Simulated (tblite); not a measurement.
# triplet CH4AlNS at GFN1-xTB

Aim: energy and forces of triplet CH4AlNS. Input form: a Python script.

The calculation is run with tblite 0.8.0.

33 further runs of the same task are left out: 33 set aside as unsound or not needed.

## (1) Starting point

The species is CH4AlNS (8 atoms), meant as a triplet with charge 0. SMILES of the parent species: `[NH2][AlH][CH]=S`. Geometry: a GFN2-xTB relaxation, a rough one for these elements and not checked as a minimum. That shape belongs to the parent species and isn't relaxed for this state.

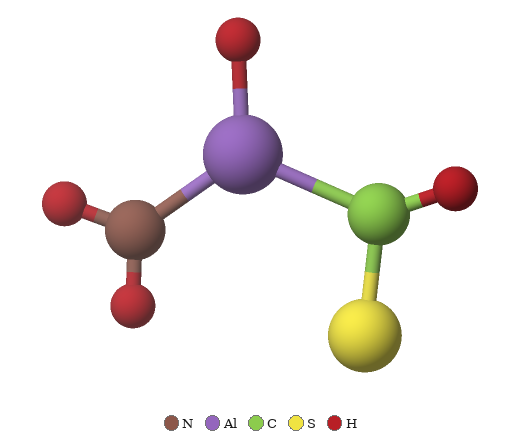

The structure, seen from a chosen angle (nitrogen brown, aluminium purple, carbon green, sulfur yellow, hydrogen red).

## (2) Energy and gradient at GFN1-xTB

Contents of script.py:

```python
import json
import numpy as np
from tblite.interface import Calculator

symbols = ["N", "Al", "C", "S", "H", "H", "H", "H"]
numbers = np.array([7, 13, 6, 16, 1, 1, 1, 1])
positions = np.array([
    [-0.835360, 1.219550, 0.596550],
    [0.609030, 0.221200, 0.357470],
    [0.573530, -1.415910, -0.788560],
    [-0.933990, -1.503310, -1.422760],
    [-0.878840, 2.044530, 1.182770],
    [-1.749930, 1.080450, 0.177760],
    [1.956910, 0.562470, 0.994760],
    [1.258660, -2.208990, -1.097990],
]) / 0.5291772  # angstrom to bohr

calculator = Calculator("GFN1-xTB", numbers, positions, charge=0, uhf=2)
calculator.set("accuracy", 0.1)
sp = calculator.singlepoint()

print(f"E(total): {sp.get('energy') * 627.5095:.8f} kcal/mol")
eps = np.atleast_2d(sp.get("orbital-energies")) * 27.211386
occ = np.atleast_2d(sp.get("orbital-occupations"))
filled = occ.sum(axis=0) if eps.shape[0] == 1 else occ[0]
homo = np.nonzero(filled > 0.5)[0].max()
print("  MO   occupation   energy/eV")
for i in range(max(0, homo - 4), min(eps.shape[1], homo + 5)):
    print(f"{i + 1:4d} {filled[i]:10.4f} {eps[0, i]:12.4f}")
mu = sp.get("dipole") * 2.541746
print(f"|mu|: {np.linalg.norm(mu):.4f} D, components " + " ".join(f"{c:.4f}" for c in mu))
q = sp.get("charges")
g = sp.get("gradient")
print("atom     charge      dE/dx        dE/dy        dE/dz   (Eh/bohr)")
for i, s in enumerate(symbols):
    print(f"{s:<2}{i + 1:<3} {q[i]:9.4f} {g[i, 0]:12.7f} {g[i, 1]:12.7f} {g[i, 2]:12.7f}")
print(f"gradient norm {np.linalg.norm(g):.6f} Eh/bohr")
out = {k: np.asarray(sp.get(k)).tolist() for k in ("energy", "gradient", "charges", "dipole", "orbital-energies", "orbital-occupations")}
out.update(symbols=symbols, positions=(positions * 0.529177210903).tolist())
json.dump(out, open("results.json", "w"))
```

The run is started by

```sh
$ python script.py
```

What it wrote:

```text
------------------------------------------------------------
  cycle        total energy    energy error   density error
------------------------------------------------------------
      1     -12.25601395313  -1.2353973E+01   5.6352802E-01
      2     -12.31553194899  -5.9517996E-02   3.2614949E-01
      3     -12.27148817407   4.4043775E-02   1.8964908E-01
      4     -12.33395913509  -6.2470961E-02   5.7762038E-02
      5     -12.33615211391  -2.1929788E-03   8.3797424E-03
      6     -12.33631699614  -1.6488222E-04   2.6262748E-03
      7     -12.33632062933  -3.6331930E-06   6.4566477E-04
      8     -12.33632136073  -7.3140170E-07   1.4067956E-04
      9     -12.33632137316  -1.2426780E-08   6.6661663E-05
     10     -12.33632138010  -6.9420523E-09   8.3161247E-06
     11     -12.33632138013  -2.6707525E-11   3.4824583E-06
     12     -12.33632138015  -2.4575897E-11   2.5613487E-07
------------------------------------------------------------

 total:                                   0.009 sec
E(total): -7741.15886110 kcal/mol
  MO   occupation   energy/eV
   8     2.0000     -12.3163
   9     2.0000     -12.1926
  10     2.0000     -10.7891
  11     1.0000      -9.9703
  12     1.0000      -8.3184
  13     0.0000      -5.6793
  14     0.0000      -3.5240
  15     0.0000      -2.7678
  16     0.0000      -2.5601
|mu|: 1.7384 D, components 0.2091 1.3458 1.0803
atom     charge      dE/dx        dE/dy        dE/dz   (Eh/bohr)
N 1     -0.5714    0.0049329   -0.0016487    0.0008147
Al2      0.3979   -0.0024332    0.0155510    0.0099283
C 3     -0.1216   -0.0232040    0.0000853   -0.0083235
S 4     -0.0823    0.0316004   -0.0041715    0.0089850
H 5      0.2078   -0.0003283    0.0015729    0.0010558
H 6      0.2086   -0.0032555   -0.0002776   -0.0016668
H 7     -0.0987   -0.0015285   -0.0019421   -0.0019045
H 8      0.0597   -0.0057838   -0.0091692   -0.0088890
gradient norm 0.047978 Eh/bohr
```

Wall time 0.23 s (1 thread of Intel Xeon at 2.70GHz, shared host).

## (3) Summary of results

At GFN1-xTB:

| quantity | value |
| --- | --- |
| total energy | -12.33632 Eh |
| dipole moment | 1.74 D |
| HOMO energy (as the program lists it) | -8.32 eV |
| LUMO energy (as the program lists it) | -5.68 eV |
| largest force on an atom | 1.703 eV/Å |
